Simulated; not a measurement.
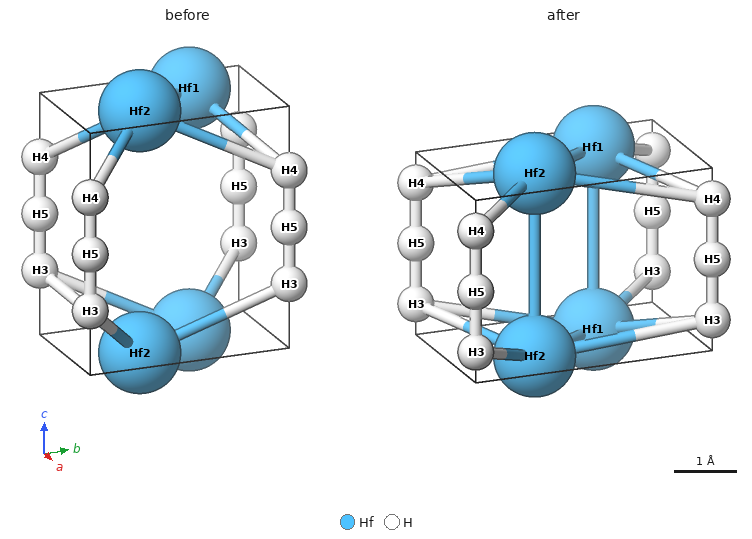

The structure of a crystal of Hf₂H₃ (a generated structure, set up in P6/mmm) (coarse preliminary run) before (left) and after (right) a relaxation, at one scale.

Style: ball-and-stick. Shown: the cell of the calculation, slightly off an axis.

Level of theory: DFT PBE, scalar-relativistic, plane waves, PAW.

Input
```yaml
crystal:
  lattice:
    - [4.26563999, 0.0, 0.0]
    - [-2.13281999, 3.69415259, 0.0]
    - [0.0, 0.0, 3.96283917]
  atoms:
    - { symbol: Hf, position: [0.33333333, 0.66666667, 0.0] }
    - { symbol: Hf, position: [0.66666667, 0.33333333, 0.0] }
    - { symbol: H, position: [0.0, 0.0, 0.26590519] }
    - { symbol: H, position: [0.0, 0.0, 0.73409481] }
    - { symbol: H, position: [0.0, 0.0, 0.5] }
basis:
  ecutwfc: 420
kpoints:
  mp_grid: { grid: [6, 6, 4] }
hamiltonian:
  xc: pbe
scf:
  occupations: { method: gaussian, width: 0.1 }
  lower_state_search: "off"
output:
  forces: true
  stress: true
  eigenvalues: true
relax:
  adjacent_minimum: "off"
  f_tol: 0.04
  max_steps: 70
  cell: { stress_tol: 0.4 }
```

Command:
```bash
dft run input.yaml --threads 1 --pin off --max-ram 2560MiB --backend cpu --events-out ev --progress --plain --runs-dir out
```

**Describe what moved and what it gained.**

After 9 accepted moves (12 points after the start) the energy has fallen by 3.112 eV per cell of the calculation. Largest force component: 1.2 eV/Å at the start, 0.0032 eV/Å at the end. Pressure: 14.64 GPa at the start and 0.23 GPa at the end. The line search rejected the trial step at point 6 of the run, counted from 0. The SCF was repeated twice at an unchanged geometry on a basis and grid sized afresh for the cell, which shifted the energy by 50.3 meV per cell of the calculation at most. The largest moves relative to the cell, 0.29 Å, are those of H3 and H4. H4 goes along +c. Hf stays in place. Cell: a = b 4.266 → 5.071 Å (+18.9 %), c 3.963 → 2.991 Å (−24.5 %). Volume +6.7 %. Near-neighbour distances that change, for instance: H3–H4 2.107 → 1.008 Å, Hf1–Hf1 3.963 → 2.991 Å, Hf1–Hf2 2.463 → 2.928 Å, Hf1–H3 2.679 → 2.971 Å. The space group stays P6/mmm (No. 191).

Limits of the set-up: the k-point mesh may be coarse for a cell with partly filled bands.

Cost: the PBE cell relaxation behind this (5 atoms in its input) needed 80 s on one thread of Intel Xeon at 2.5 GHz (Skylake/Cascade Lake), with a peak memory of 0.39 GiB. The host was shared, and the program was a development build.
